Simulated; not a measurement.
# Au(100) + 4 layers Pt(100) / 4.0 Å vacuum / Au(100): current against voltage, part 2 of 2

Aim: the current through Au(100) + 4 layers Pt(100) / 4.0 Å vacuum / Au(100) against voltage, with the density solved under bias.

unnamed code; plane-wave DFT, PBE, PAW files; density and current solved under bias between two reservoirs (Landauer), atoms on ideal sites; PAW set soft_1.

So far: Starting point; The bias sweep.

## (2) The bias sweep (continued)

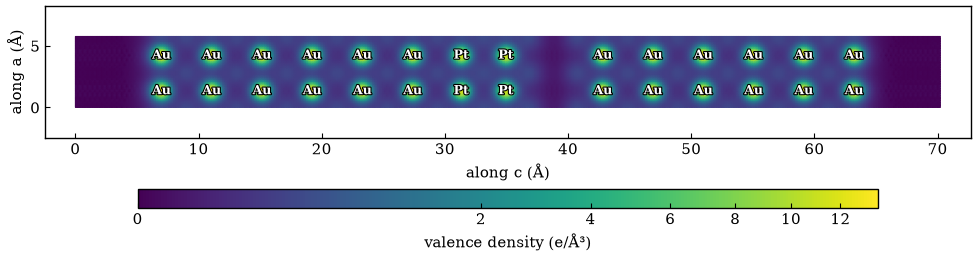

Valence density in the ca plane at fractional y = 0.000, with atoms of Au and Pt within 0.2 Å of it. It is the smooth field of the valence electrons, not physical close to the nuclei. The map starts off the cell's origin, so that atoms lie inside it. The colour scale is stretched toward low values.

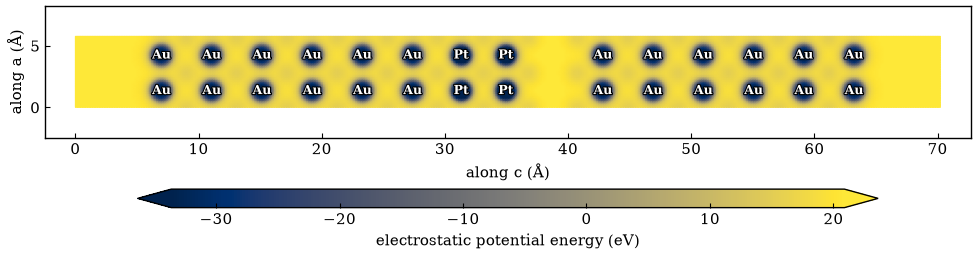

Electrostatic potential energy in the ca plane at fractional y = 0.000, with atoms of Au and Pt within 0.2 Å of it. With pseudopotentials it is smooth inside the atoms' cores, unlike the true potential. The map starts off the cell's origin, so that atoms lie inside it.

The biased cycles converged, and the potential of a lead differs from one period to the next by at most 204 meV, more than the few hundredths of an eV wanted.

By hand: at 1 V the transmission averages 0.216 per spin between −V/2 and V/2, so I ≈ G0 T V = 7.748×10⁻⁵ S × 0.216 × 1 V = 1.7e-5 A, against 1.7e-5 A from the program's sum.

## (3) Differences of the sweep

This step: plane-wave DFT, PBE, PAW files; density and current solved under bias between two reservoirs (Landauer), differences of the sweep; PAW set soft_1.

dI/dV by differences against bias:

```
bias (V)  dI/dV by differences (G0 a cell)
  -0.750                             0.224
  -0.250                             0.210
   0.250                             0.217
   0.750                             0.215
```

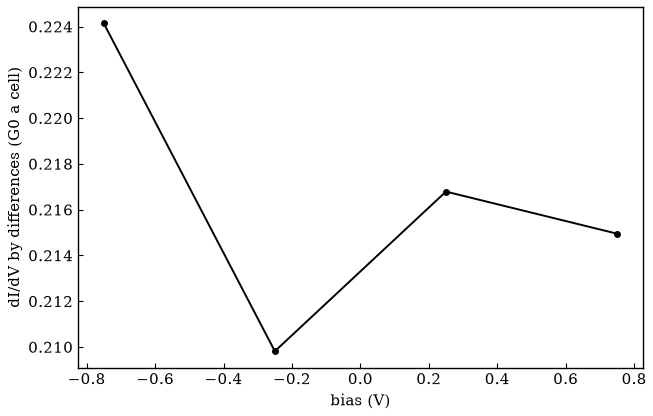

dI/dV by differences, plotted against bias.

Rectification, by row:

```
|V| (V)  I(+V) / |I(-V)|
    0.5            1.033
      1           0.9949
```

## (4) The same junction, with changed settings

A repeat with a deliberate mistake in the input, to see how the program answers it.

This step: plane-wave DFT, PBE, PAW files; density and current solved under bias between two reservoirs (Landauer), atoms on ideal sites; changed: output.current_voltage.n_extra_bands = 1.

Contents of input.yaml:

```yaml
crystal:
  lattice:
    - [2.8837582304, 0.0, 0.0]
    - [0.0, 2.8837582304, 0.0]
    - [0.0, 0.0, 70.2269937248]
  atoms:
    - { symbol: Au, position: [0.0, 0.0, 0.0996767714] }
    - { symbol: Au, position: [0.5, 0.5, 0.1287129709] }
    - { symbol: Au, position: [0.0, 0.0, 0.1577491704] }
    - { symbol: Au, position: [0.5, 0.5, 0.1867853699] }
    - { symbol: Au, position: [0.0, 0.0, 0.2158215694] }
    - { symbol: Au, position: [0.5, 0.5, 0.2448577689] }
    - { symbol: Au, position: [0.0, 0.0, 0.2738939684] }
    - { symbol: Au, position: [0.5, 0.5, 0.3029301679] }
    - { symbol: Au, position: [0.0, 0.0, 0.3319663674] }
    - { symbol: Au, position: [0.5, 0.5, 0.3610025669] }
    - { symbol: Au, position: [0.0, 0.0, 0.3900387664] }
    - { symbol: Au, position: [0.5, 0.5, 0.4190749659] }
    - { symbol: Pt, position: [0.0, 0.0, 0.4465036104] }
    - { symbol: Pt, position: [0.5, 0.5, 0.4723246999] }
    - { symbol: Pt, position: [0.0, 0.0, 0.4981457895] }
    - { symbol: Pt, position: [0.5, 0.5, 0.523966879] }
    - { symbol: Au, position: [0.5, 0.5, 0.5809250341] }
    - { symbol: Au, position: [0.0, 0.0, 0.6099612336] }
    - { symbol: Au, position: [0.5, 0.5, 0.6389974331] }
    - { symbol: Au, position: [0.0, 0.0, 0.6680336326] }
    - { symbol: Au, position: [0.5, 0.5, 0.6970698321] }
    - { symbol: Au, position: [0.0, 0.0, 0.7261060316] }
    - { symbol: Au, position: [0.5, 0.5, 0.7551422311] }
    - { symbol: Au, position: [0.0, 0.0, 0.7841784306] }
    - { symbol: Au, position: [0.5, 0.5, 0.8132146301] }
    - { symbol: Au, position: [0.0, 0.0, 0.8422508296] }
    - { symbol: Au, position: [0.5, 0.5, 0.8712870291] }
    - { symbol: Au, position: [0.0, 0.0, 0.9003232286] }
kpoints:
  mp_grid: { grid: [7, 7, 1] }
hamiltonian:
  xc: pbe
  pseudopotentials: { kind: paw, paw: { folder: soft_1 } }
scf:
  occupations: { method: fermi_dirac, width: 0.1 }
  max_iter: 80
output:
  current_voltage:
    leads: [[5, 7], [21, 23]]
    bias: [0.5, -0.5, 1.0, -1.0]
    kmesh: [14, 14]
    de: 0.036
    electrode_ends: [15, 16]
    n_extra_bands: 1
  write_potential: true
  write_density: true
  volumetric_format: npy
```

The run is started by

```
> dft run input.yaml --threads 4 --pin off --max-ram 15360MiB --backend cpu --events-out ev --progress --plain --runs-dir out
```

Numbers of over 12 decimals in the logs are rounded to 6 here.

The log of the run:

```text
Error: invalid value for `output.current_voltage.n_extra_bands`: gives 265 bands, and more than the SCF's 317 are needed: raise it to 54 or more
```

Elapsed: 0.05 s, on 4 threads of Intel Xeon Platinum 8559C (Emerald Rapids), shared host; peak memory 0.077 GiB.

The program refused the input before any cycle.

The program's message: “Error: invalid value for `output.current_voltage.n_extra_bands`: gives 265 bands, and more than the SCF's 317 are needed: raise it to 54 or more”

The change that led to it: output.current_voltage.n_extra_bands = 1.

## (5) Outcome

- conductance at 0 V: 2.0e14 S/m²
- current density at -1 V: -2.02e14 A/m²
- current density at -0.5 V: -9.77e13 A/m²
- current density at 0.5 V: 1.01e14 A/m²
- current density at 1 V: 2.01e14 A/m²
- voltage drop at 1 V: 0.751 V

**Reading.** The junction passes 2.0e14 A/m² at 1 V and has a conductance of 2.0e14 S/m² at 0 V. With 0.22 G0 per surface cell the junction lies between tunnelling and contact. 75.1 % of the bias falls between the cuts in the two leads at 1 V, the rest at the reservoirs. From 0.5 to 1 V in size, I/V changes by a factor of 1.00 on the positive branch (near linear) and 1.0 on the negative one (near linear). At ±1 V the two directions differ by 0.51 % (22 % on the half mesh), too little to show a rectification. The leads' potential fails to repeat by up to 204 meV, more than the few hundredths of an eV wanted. On every other k-point the current differs by up to 26 % (at 1 V), so the mesh isn't converged. Spin-orbit coupling is left out, which matters for Au and Pt. Pt(100) is stretched by 4.0 % in plane to fit Au(100), at its own atomic volume.

[Logs are printed without paths, hosts, clocks, repeated set-up lines and the standing remarks that a program may print on its own settings, such as how far it seeks lower states.]

[Hosts, paths, dates, database ids (printed as entryN), source tags and the programs' standing remarks are cut or masked in the printed files.]
